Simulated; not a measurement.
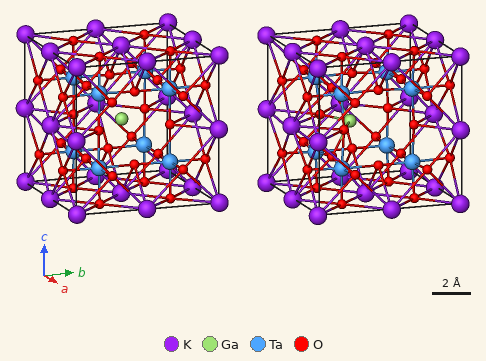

Two geometries of a defect cell of composition K7GaTa8O24 (cell charge +1), drawn at one scale. One is the start of a relaxation, the other its converged end. The picture is a ball-and-stick view of the cell of the calculation (origin shifted), seen slightly off an axis.

Theory: DFT, PBEsol, PAW, plane waves. Set-up: plane-wave cutoff 420 eV; k-point mesh 1 × 1 × 1; mesh shifted by (0.25, 0.25, 0.25); collinear spin; atoms relaxed in a fixed cell; force threshold 0.03 eV/Å; at most 80 steps.

Which one is relaxed?

The right one is the relaxed one. After 12 geometry steps the energy has fallen by 1.174 eV per cell of the calculation. The largest force component goes from 1.8 to 0.024 eV/Å. The largest move is that of the Ga atom, 0.83 Å along −b. Largest moves by element: Ga 0.83 Å, O 0.21 Å, K 0.13 Å, Ta 0.10 Å. The lattice vectors keep their values. Near-neighbour distances that change, for instance: Ga–O 2.812 → 2.105 Å, Ga–O 2.826 → 2.130 Å, Ga–O 2.787 → 2.141 Å, K–O 2.827 → 3.074 Å. New bonds form, among them: Ga–O (2.79 → 2.14 Å), Ga–O (2.80 → 2.10 Å), Ga–O (2.81 → 2.10 Å), Ga–O (2.83 → 2.13 Å). Bond angles that change, for instance: Ta–O–Ta 179.8° → 165.6°, Ta–O–Ta 179.1° → 167.5°, Ta–O–Ta 177.2° → 165.7°.

Limits of the set-up: the periodic images lie only 8.0 Å apart, so the values are limited by the cell's size; the cell is charged, on a uniform background, and energies carry no finite-size correction.

The PBEsol relaxation behind this (40 atoms in its input) took 9.4 s on one NVIDIA GB200 GPU, with 8 threads of Arm Neoverse V2. Launch command: `dft run in.yaml --threads 8 --pin off --max-ram 118750MiB --runs-dir r --events-out ev --progress --plain --backend cuda --devices 0, --max-vram 170GiB`. The host was shared, and the program was a development build.
